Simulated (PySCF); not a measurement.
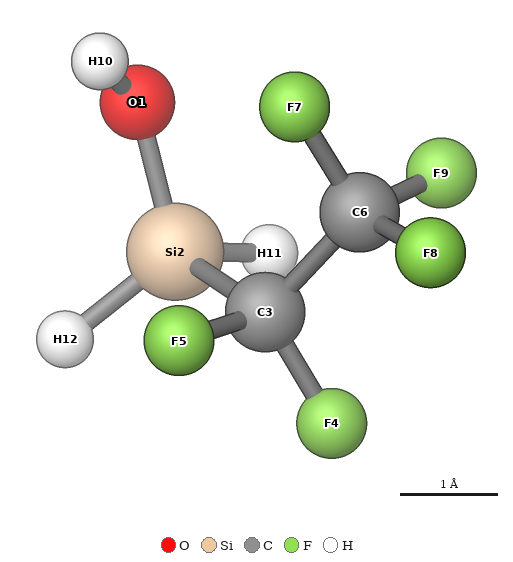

Fig. 1: The structure as given in the input (ball-and-stick view, seen at a tilt; atoms are numbered from 1 in the order of the input).

**Run report: C$_{2}$H$_{3}$F$_{5}$OSi, excited-state calculation**

- system: C$_{2}$H$_{3}$F$_{5}$OSi, SMILES O[SiH2]C(F)(F)C(F)(F)F
- method: TDDFT mPW1PW91/def2-SVPD, vertical, gas phase, core orbitals frozen in the response (PySCF 2.14.0)

The geometry comes from this level: GFN2-xTB. It belongs to a series of runs on one base structure; here: mPW1PW91/def2-SVPD; 12 states; grid level 4.

## The program's output
```
coarse grid: 12176 points
cycle   1  E = -940.9029282492  dE =  1.407e+00  |g| = 1.216e+00  |ddm| = 4.197e+00
cycle   2  E = -940.4775415948  dE =  4.254e-01  |g| = 2.000e+00  |ddm| = 2.759e+00
cycle   3  E = -941.1629246245  dE = -6.854e-01  |g| = 8.077e-02  |ddm| = 1.735e+00
cycle   4  E = -941.1636190948  dE = -6.945e-04  |g| = 6.131e-02  |ddm| = 1.583e-01
cycle   5  E = -941.1642898602  dE = -6.708e-04  |g| = 1.144e-02  |ddm| = 5.774e-02
cycle   6  E = -941.1643102199  dE = -2.036e-05  |g| = 3.127e-03  |ddm| = 1.408e-02
cycle   7  E = -941.1643120570  dE = -1.837e-06  |g| = 6.755e-04  |ddm| = 3.588e-03
final grid: 305704 points
cycle   8  E = -941.2889045951  dE = -3.873e-05  |g| = 6.105e-03  |ddm| = 7.256e-02
cycle   9  E = -941.2888966824  dE =  7.913e-06  |g| = 9.267e-03  |ddm| = 1.272e-02
cycle  10  E = -941.2889110339  dE = -1.435e-05  |g| = 2.042e-04  |ddm| = 7.191e-03
cycle  11  E = -941.2889110373  dE = -3.469e-09  |g| = 1.726e-04  |ddm| = 4.902e-04
cycle  12  E = -941.2889110423  dE = -4.962e-09  |g| = 4.364e-05  |ddm| = 1.753e-04
cycle  13  E = -941.2889110426  dE = -3.213e-10  |g| = 8.482e-06  |ddm| = 4.970e-05
```

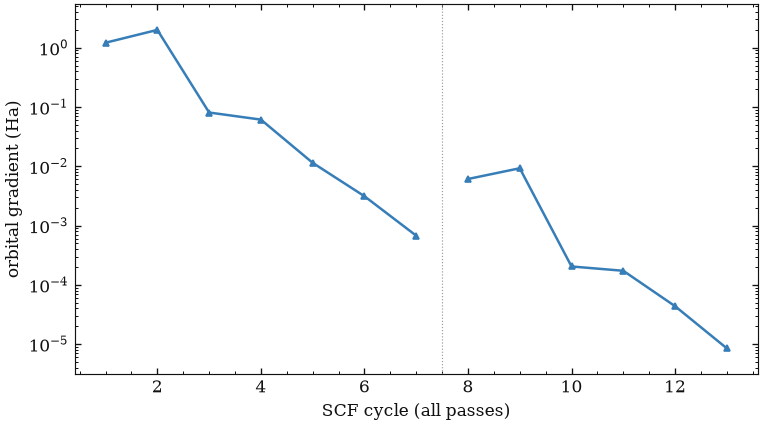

Fig. 2: Convergence of the self-consistent field: orbital gradient against the SCF cycle. The dotted line marks the change from a coarse to the final integration grid. The first 7 cycles use a coarse grid, the final grid takes over at cycle 8, and the field converges after 13 cycles in all.

```
converged SCF energy = -941.2889110426

Static polarisability (au): isotropic 57.054, principal 54.247 55.564 61.351

Singlet excitations
state   eV       nm        f      main configurations
  1   7.1818    172.6   0.00262   H->L 0.97
  2   7.8482    158.0   0.00488   H-1->L 0.97
  3   8.2474    150.3   0.04347   H->L+1 0.75, H->L+2 0.09
  4   8.4939    146.0   0.00901   H->L+3 0.38, H->L+2 0.29, H->L+1 0.21
  5   8.7352    141.9   0.00455   H->L+3 0.49, H->L+2 0.29, H->L+4 0.11
  6   8.9222    139.0   0.01146   H-1->L+1 0.85
  7   9.0490    137.0   0.12700   H->L+4 0.66, H->L+2 0.26
  8   9.2499    134.0   0.03375   H-2->L 0.81
  9   9.4224    131.6   0.03843   H-1->L+3 0.58, H-1->L+2 0.20
 10   9.4461    131.3   0.05382   H-1->L+2 0.67, H-1->L+3 0.26
 11   9.6125    129.0   0.04477   H-1->L+4 0.38, H->L+5 0.30, H->L+6 0.13
 12   9.6700    128.2   0.11364   H->L+5 0.47, H-1->L+4 0.39

Triplet excitations (Tamm-Dancoff, eV): 6.7222 7.3925
```

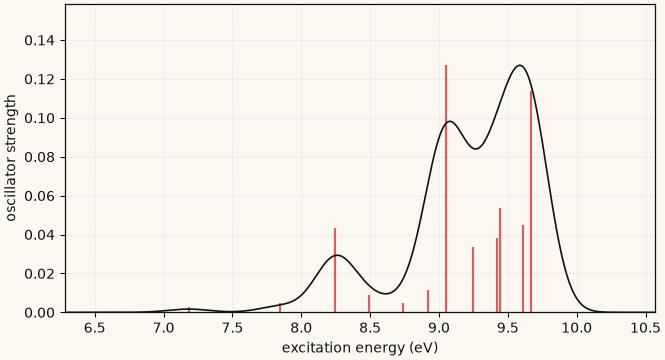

Fig. 3: Computed excitations as sticks (degenerate states added up, dark ones marked on the axis), with a Gaussian envelope of 0.35 eV full width at half maximum, scaled to the tallest. Of the 12 states the lowest lies at 7.18 eV (f = 0.003); the strongest line is at 9.05 eV, or 137 nm (f = 0.127).

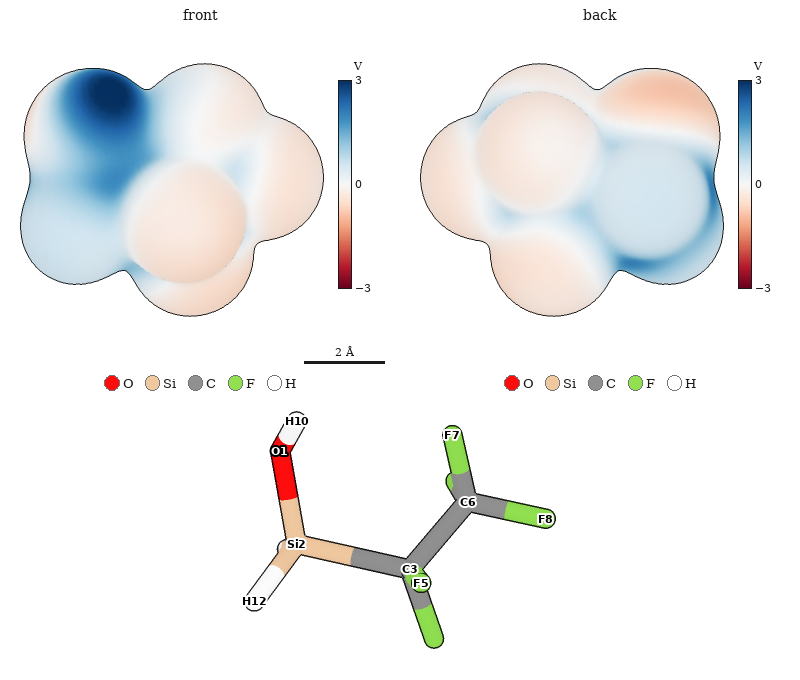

Fig. 4: The electrostatic potential painted on the density surface at 0.002 e/bohr³, seen face on and from behind; the colour scale runs from red (negative) to blue (positive). The bare structure is drawn below in the same view.

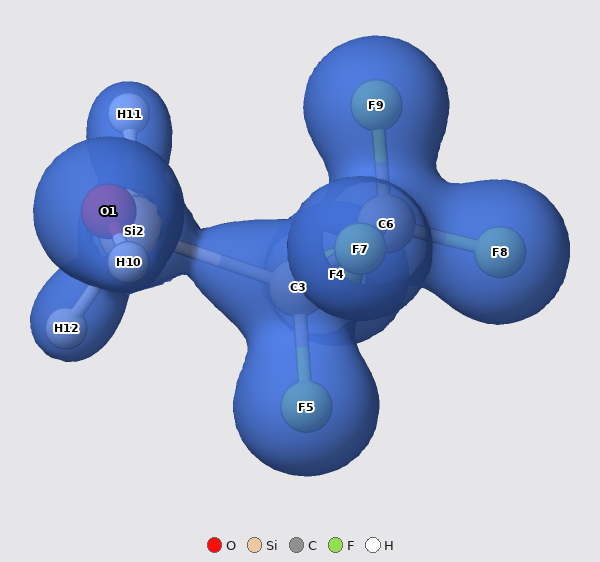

Fig. 5: Isosurface of the electron density at 0.6 e/Å³ (blue), seen from the side. At this value the surface is in one piece. On the grid the lowest density along these lines, outside the cores, is 1.9 e/Å³ (C–F, 1.33 Å), 1.8 e/Å³ (C–C, 1.53 Å), 1 e/Å³ (Si–O, 1.60 Å) and 0.72 e/Å³ (C–Si, 1.95 Å).

The run was set up as follows.

## The input
```
{"job": {"kind": "uv", "xc": "mPW1PW91", "basis": "def2-SVPD", "nstates": 12, "ntriplets": 2, "tda": false, "grid": 4}, "charge": 0, "multiplicity": 1}
O      1.868972     0.226671     0.937730
Si     1.195095    -0.875042    -0.014168
C     -0.483485    -0.165534    -0.721701
F     -1.284303    -1.150872    -1.208996
F     -0.249011     0.675394    -1.773744
C     -1.278797     0.620261     0.317647
F     -0.587597     1.710417     0.691841
F     -2.476703     1.034659    -0.086893
F     -1.461453    -0.116533     1.420518
H      1.975813     1.162913     0.777262
H      0.841203    -1.968744     0.867437
H      1.941464    -1.154276    -1.232961
```

The first line tells a small driver script what to run in PySCF; the rest is the geometry in Å.

Command:
```bash
OMP_NUM_THREADS=1 python <driver script> task.json out
```

## Results in brief

```csv
quantity,value
outcome,converged
total energy,−941.288911 hartree
HOMO,−9.16 eV
LUMO,−0.55 eV
dipole moment,2.20 D
mean polarisability,57.05 a.u.
lowest singlet excitation,7.18 eV
hardware,"1 CPU thread, shared host"
wall time,53 s
peak memory,0.91 GiB
```

Settings noted for this run: mPW1PW91/def2-SVPD; 12 states; grid level 4.

Hardware: one thread of Intel Xeon 6975P-C. The machine was shared with other jobs.
